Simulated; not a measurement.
# Ag(100) / 4.5 Å / 2 layers Au(100) / 5.5 Å / Ag(100) under bias, part 2 of 2

Does scattering inside the middle film matter for Ag(100) / 4.5 Å / 2 layers Au(100) / 5.5 Å / Ag(100)?

unnamed code; plane-wave DFT, PBE, PAW files; density and current solved under bias between two reservoirs (Landauer), atoms on ideal sites; PAW set soft_1.

So far. Step 2 (With a voltage probe of 50 meV): The biased cycles converged, and the potential of a lead differs from one period to the next by at most 92 meV, more than the few hundredths of an eV wanted.

### 3. Coherent transport alone

The probe is taken away, which leaves coherent transport: elastic scattering and the film's resonances stay, the loss of phase and energy in the film goes, and states bound in the film are filled by rule, by the side they lie on.

input.yaml reads:

```yaml
crystal:
  lattice:
    - [2.8893797293, 0.0, 0.0]
    - [0.0, 2.8893797293, 0.0]
    - [0.0, 0.0, 70.9793981859]
  atoms:
    - { symbol: Ag, position: [0.0, 0.0, 0.0986201656] }
    - { symbol: Ag, position: [0.5, 0.5, 0.1274045742] }
    - { symbol: Ag, position: [0.0, 0.0, 0.1561889828] }
    - { symbol: Ag, position: [0.5, 0.5, 0.1849733914] }
    - { symbol: Ag, position: [0.0, 0.0, 0.2137578] }
    - { symbol: Ag, position: [0.5, 0.5, 0.2425422086] }
    - { symbol: Ag, position: [0.0, 0.0, 0.2713266172] }
    - { symbol: Ag, position: [0.5, 0.5, 0.3001110258] }
    - { symbol: Ag, position: [0.0, 0.0, 0.3288954344] }
    - { symbol: Ag, position: [0.5, 0.5, 0.357679843] }
    - { symbol: Ag, position: [0.0, 0.0, 0.3864642516] }
    - { symbol: Ag, position: [0.5, 0.5, 0.4152486602] }
    - { symbol: Au, position: [0.0, 0.0, 0.4786473381] }
    - { symbol: Au, position: [0.5, 0.5, 0.5072640668] }
    - { symbol: Ag, position: [0.5, 0.5, 0.5847513398] }
    - { symbol: Ag, position: [0.0, 0.0, 0.6135357484] }
    - { symbol: Ag, position: [0.5, 0.5, 0.642320157] }
    - { symbol: Ag, position: [0.0, 0.0, 0.6711045656] }
    - { symbol: Ag, position: [0.5, 0.5, 0.6998889742] }
    - { symbol: Ag, position: [0.0, 0.0, 0.7286733828] }
    - { symbol: Ag, position: [0.5, 0.5, 0.7574577914] }
    - { symbol: Ag, position: [0.0, 0.0, 0.7862422] }
    - { symbol: Ag, position: [0.5, 0.5, 0.8150266086] }
    - { symbol: Ag, position: [0.0, 0.0, 0.8438110172] }
    - { symbol: Ag, position: [0.5, 0.5, 0.8725954258] }
    - { symbol: Ag, position: [0.0, 0.0, 0.9013798344] }
kpoints:
  mp_grid: { grid: [7, 7, 1] }
hamiltonian:
  xc: pbe
  pseudopotentials: { kind: paw, paw: { folder: soft_1 } }
scf:
  occupations: { method: fermi_dirac, width: 0.1 }
  max_iter: 80
output:
  current_voltage:
    leads: [[5, 7], [19, 21]]
    bias: [0.5]
    kmesh: [12, 12]
    de: 0.036
    electrode_ends: [11, 14]
  write_potential: true
  write_density: true
  volumetric_format: npy
```

Run with:

```bash
$ dft run input.yaml --threads 4 --pin off --max-ram 15360MiB --backend cpu --events-out ev --progress --plain --runs-dir out
```

Numbers of over 12 decimals in the logs are rounded to 6 here.

What it wrote:

```text
[...]
Crystal: 26 atoms, lattice volume = 592.573 Å³
Basis set: ecut = 420 eV, 11505 PW (Γ)
Bands: 297, of which v1, the nominal top of the filled ones, is band 247 counted from 1 (246 counted from 0)
Symmetry: 8 space group operations
[...]
k-points: 10 of 49
[...]
SCF iter   1: F=—  HF=-208480.709265 eV  |F-HF|=—  |Δ(HF+E_count)|=         —  Δρ=5.81e-2  dr2=2.21e1  ethr=3.10e-3  ⟨swp⟩=5.3  Hψ=9595  notcnv=0  defer=187
[...]
SCF iter  10: F=-208474.780622 eV  HF=-208474.780622 eV  |F-HF|=1.22e-8  |Δ(HF+E_count)|=   1.50e-7  Δρ=3.40e-6  dr2=7.72e-8  ethr=2.02e-11  ⟨swp⟩=12.1  Hψ=15808  notcnv=0
SCF 1 converged in 10 iterations: F = -208474.780622 eV  dr2 = 7.72e-8
[...]
bias +0 V, iteration  1: dr2 5.08e-2 eV, mean Fermi level 11.9783 eV
bias +0 V, iteration  2: dr2 7.36e-3 eV, mean Fermi level 11.9745 eV
bias +0 V, iteration  3: dr2 8.00e-4 eV, mean Fermi level 11.9766 eV
bias +0 V, iteration  4: dr2 7.99e-5 eV, mean Fermi level 11.9772 eV
bias +0 V, iteration  5: dr2 2.29e-6 eV, mean Fermi level 11.9776 eV
bias +0 V, iteration  6: dr2 1.12e-7 eV, mean Fermi level 11.9777 eV
bias +0 V, iteration  7: dr2 1.48e-8 eV, mean Fermi level 11.9777 eV
bias +0.5 V, iteration  1: dr2 4.23e1 eV, mean Fermi level 11.9624 eV
bias +0.5 V, iteration  2: dr2 6.86e0 eV, mean Fermi level 11.9613 eV
bias +0.5 V, iteration  3: dr2 5.98e-2 eV, mean Fermi level 11.9629 eV
bias +0.5 V, iteration  4: dr2 1.72e-3 eV, mean Fermi level 11.9618 eV
bias +0.5 V, iteration  5: dr2 8.58e-5 eV, mean Fermi level 11.9621 eV
bias +0.5 V, iteration  6: dr2 8.60e-6 eV, mean Fermi level 11.9622 eV
bias +0.5 V, iteration  7: dr2 2.51e-6 eV, mean Fermi level 11.9622 eV
bias +0.5 V, iteration  8: dr2 1.33e-7 eV, mean Fermi level 11.9622 eV
bias +0.5 V, iteration  9: dr2 7.13e-9 eV, mean Fermi level 11.9622 eV
transmission: 120 of 1176 steps passed
transmission: 238 of 1176 steps passed
[...]
transmission: 1176 of 1176 steps passed
[...]
SCF converged after 10 iterations
Free energy (F): -208474.780622 eV
[...]
Internal energy: -208474.580304 eV  (E = F + TS)
E sigma→0 (E₀):  -208474.680463 eV
Entropy (-TS):   -0.200318 eV (-7.705 meV/atom)
Fermi energy:    11.965964 eV
[...]
--- Band table (eV; the first three rows and the last of 10) ---
  k-point 0: bands = [... 243 lower, 9.1775, 9.1775, 9.2941, 9.3056, 9.8452, 10.0498, 10.2458, 10.3326, ... 46 higher]
  k-point 1: bands = [... 243 lower, 9.3611, 9.3629, 9.5309, 9.8668, 10.1103, 10.1327, 10.2680, 10.4283, ... 46 higher]
  k-point 2: bands = [... 243 lower, 9.5772, 9.6908, 10.0160, 10.4167, 10.4241, 10.4282, 11.3397, 11.3735, ... 46 higher]
  k-point 9: bands = [... 243 lower, 14.2127, 14.2152, 14.6331, 14.6367, 14.8330, 14.8390, 15.2320, 15.2366, ... 46 higher]
--- Current–voltage curve ---
[...]
electrodes : end at 29.47 and 41.51 Å
  density    : 310 bands, filled at a thermal energy of 1.000e-1 eV; current at 300 K
[...]
At 0 V the conductance is 7.3644e-7 S, 8.8213e12 S/m².
```

Run time: 7.3 min. Hardware: 4 threads of Arm Neoverse V1, shared host; peak memory 4.2 GiB.

This step gave:

| Quantity | Value |
| --- | --- |
| conductance at 0 V | 8.82e12 S/m² |
| conductance at 0 V per cell | 0.009505 G₀ |
| current at 0.5 V | 5.01e-7 A |
| voltage drop at 0.5 V | 0.4914 V |
| I/V at the lowest positive bias, per cell | 0.01292 G₀ |

Cell area 8.349 Å². Current through one cell, I against bias:

| bias (V) | current through one cell, I (μA) |
| --- | --- |
| 0.000 | 0 |
| 0.500 | 0.501 |

Curves for up to five of the biases; the window between the two Fermi levels is ±V/2. Table of transmission per spin, zone mean by energy, zero at the mean Fermi level; read off at these points:

| energy (eV) | 0 V | 0.5 V |
| --- | --- | --- |
| -0.540 | - | 0.00656 |
| -0.468 | - | 0.0129 |
| -0.360 | - | 0.0234 |
| -0.288 | 0.0104 | 0.0190 |
| -0.216 | 0.00596 | 0.0310 |
| -0.108 | 0.00494 | 0.00970 |
| -0.036 | 0.00585 | 0.00623 |
| 0.000 | 0.00758 | 0.00564 |
| 0.036 | 0.0117 | 0.00547 |
| 0.108 | 0.0274 | 0.00626 |
| 0.216 | 0.0170 | 0.0183 |
| 0.252 | 0.0176 | 0.0306 |
| 0.288 | 0.0134 | 0.0263 |
| 0.360 | - | 0.0180 |
| 0.468 | - | 0.0136 |
| 0.540 | - | 0.0166 |

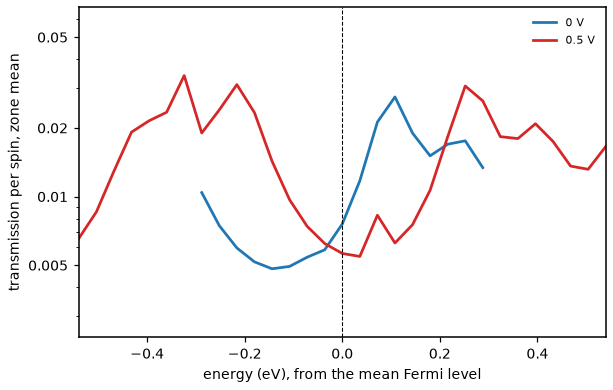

Transmission per spin, zone mean, plotted against energy.

Open channels of the leads at 0 V, zone mean against energy, zero at the Fermi level:

| energy (eV) | channels left | channels right |
| --- | --- | --- |
| -0.288 | 0.868 | 0.868 |
| -0.252 | 0.924 | 0.924 |
| -0.216 | 0.924 | 0.924 |
| -0.180 | 0.924 | 0.924 |
| -0.144 | 0.924 | 0.924 |
| -0.108 | 0.924 | 0.924 |
| -0.072 | 0.924 | 0.924 |
| -0.036 | 0.868 | 0.868 |
| 0.000 | 0.896 | 0.896 |
| 0.036 | 0.896 | 0.896 |
| 0.072 | 0.896 | 0.896 |
| 0.108 | 0.896 | 0.896 |
| 0.144 | 0.951 | 0.951 |
| 0.180 | 0.951 | 0.951 |
| 0.216 | 0.951 | 0.951 |
| 0.252 | 0.951 | 0.951 |
| 0.288 | 0.951 | 0.951 |

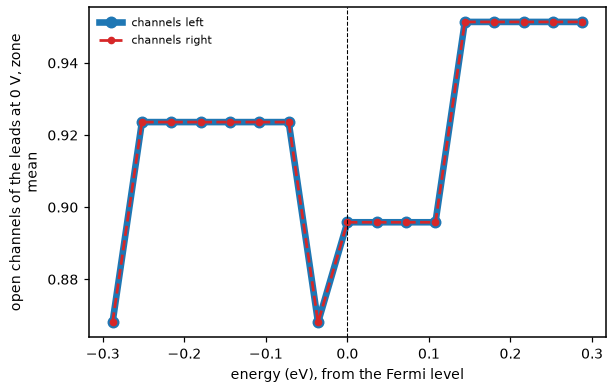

Open channels of the leads at 0 V, zone mean against energy.

Hartree potential energy less that at 0 V, planar mean, 0.5 V against z:

| z (Å) | Hartree potential energy less that at 0 V, planar mean, 0.5 V (eV) |
| --- | --- |
| 0 | -0.0144 |
| 5 | 0.209 |
| 10 | 0.233 |
| 15 | 0.232 |
| 20 | 0.230 |
| 25 | 0.231 |
| 30 | 0.231 |
| 35 | 0.150 |
| 40 | -0.212 |
| 45 | -0.262 |
| 50 | -0.260 |
| 55 | -0.264 |
| 60 | -0.266 |
| 65 | -0.265 |
| 70 | -0.0595 |

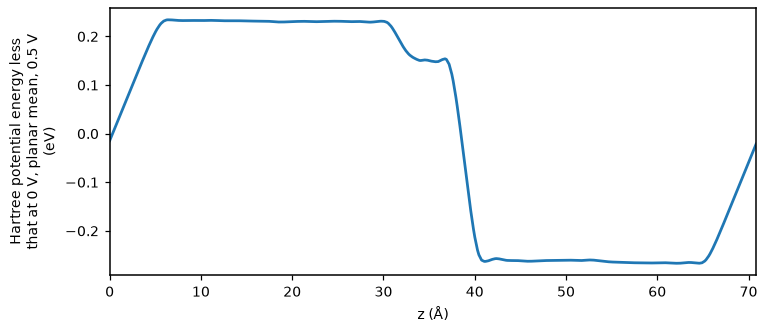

Hartree potential energy less that at 0 V, planar mean, 0.5 V against z.

The conductance at 0 V is 8.8e12 S/m², 15 % under the 1.0e13 S/m² of the last finished run.

### 4. Results

* conductance at 0 V, with the probe: 1.0e13 S/m²
* current density at 0.5 V, with the probe: 6.38e12 A/m²
* voltage drop at 0.5 V, with the probe: 0.492 V

What this shows: With the voltage probe the junction passes 6.4e12 A/m² at 0.5 V and has a conductance of 1.0e13 S/m² at 0 V. With 0.011 G0 per surface cell the junction is in the tunnelling regime. 98.3 % of the bias falls between the cuts in the two leads at 0.5 V, the rest at the reservoirs. The leads' potential fails to repeat by up to 92 meV, more than the few hundredths of an eV wanted. On every other k-point the current with the probe differs by up to 32 % (at 0.5 V), so the mesh isn't converged. On every other k-point the current without the probe differs by up to 48 % (at 0.5 V), so the mesh isn't converged. With the voltage probe the current at 0.5 V is 1.06 times that of coherent transport alone, a difference no larger than the currents' own change on the half mesh. Spin-orbit coupling is left out, which matters for Au.

[Logs are printed without paths, hosts, clocks, repeated set-up lines and the standing remarks that a program may print on its own settings, such as how far it seeks lower states.]

[Hosts, paths, dates, database ids (printed as entryN), source tags and the programs' standing remarks are cut or masked in the printed files.]
